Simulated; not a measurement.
## Electronic structure of GeH2O (SMILES [OH][GeH]) in real space

```yaml
atoms:
  - { symbol: Ge, position_ang: [0.2558, 0.4610, -1.3245] }
  - { symbol: O, position_ang: [-0.6084, -0.2452, 0.1043] }
  - { symbol: H, position_ang: [-0.0801, 1.9699, -0.8668] }
  - { symbol: H, position_ang: [-0.5485, -1.2139, 0.0623] }
```

Geometry: B3LYP/6-31G*.

The calculation used an electronic-structure code, isolated molecule in a Gaussian basis; Kohn-Sham density functional theory, functional PBE0.

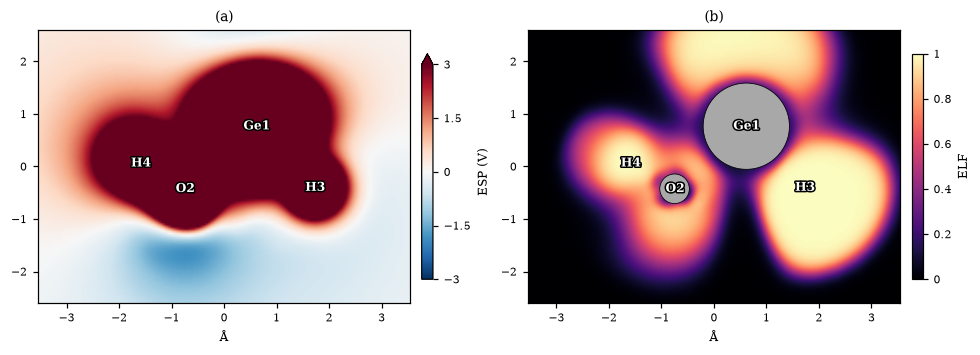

Figure 1. (a) molecular electrostatic potential; (b) ELF on the molecular plane. Grey discs cover the atomic cores in the ELF map.

Interpret the plot.

- Atoms in the plane: Ge, O and H.
- Ge–O (1.81 Å): the ELF peaks at about 0.85 in the valence shell of O, 0.6 Å from its nucleus, and is about 0.30 at the midpoint.
- O–H (0.97 Å): the ELF climbs to about 1 towards the hydrogen, as it does in any bond to H (a covalent bond by its length).
- Ge–H (1.61 Å): the ELF climbs to about 1 towards the hydrogen.
- The ELF also peaks beside O2, away from the bonds: lone-pair regions.
- In this plane, outside the dense part of the molecule, the potential is most negative (−1.8 V) near O2.

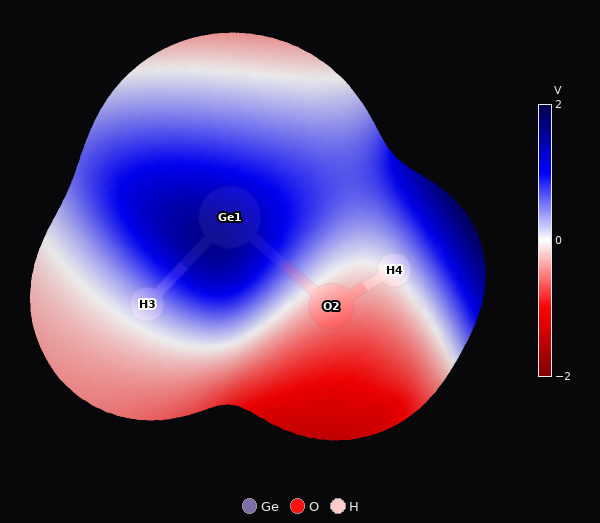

Figure 2. The electrostatic potential painted on the density surface at 0.001 e/bohr³, seen across its widest extent; red is negative and blue positive.

Describe the electrostatic potential map.

The most negative region (about −1.3 V) lies over O2, the most positive (about +1.8 V) over H4. O2 is a likely acceptor of a hydrogen bond.

What dipole moment does the calculation give?

Its dipole moment is 1.43 D.

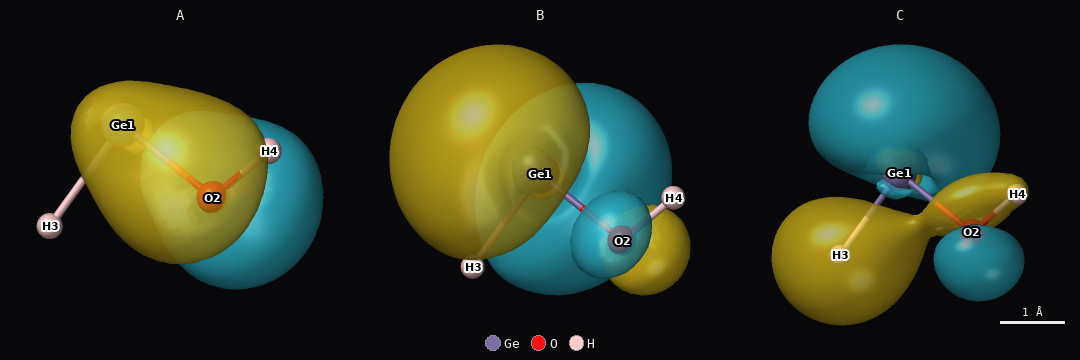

Figure 3. Three frontier orbitals at ±0.1 Å⁻³ᐟ² (yellow and cyan are the two phases), in no order.

Order the three orbitals by energy and name them.

A is the HOMO−1 (−9.58 eV). Its weight (Hirshfeld) is mainly on O2 (about 80 %) and Ge1 (about 15 %); it changes sign across the molecular plane (π type). C is the HOMO (−6.84 eV). By Hirshfeld shares it lies mainly on Ge1 (about 65 %), H3 (about 20 %) and O2 (about 10 %); it is symmetric in the molecular plane (an in-plane orbital: σ, lone-pair or in-plane π type). B is the LUMO (−2.37 eV). By Hirshfeld shares it lies mainly on Ge1 (about 85 %) and O2 (about 10 %); it changes sign across the molecular plane (π type).

What is the HOMO–LUMO gap?

4.47 eV between the orbital energies.

Cost: the run behind this (4 atoms in its input) took 6.3 s of wall time on one thread of AMD EPYC (Zen 3). Command: `dft run input.yaml --threads 1 --pin off --max-ram 2610MiB --events-out events.jsonl --progress --plain --runs-dir runs`. The host was shared with other jobs. The program was a development build.
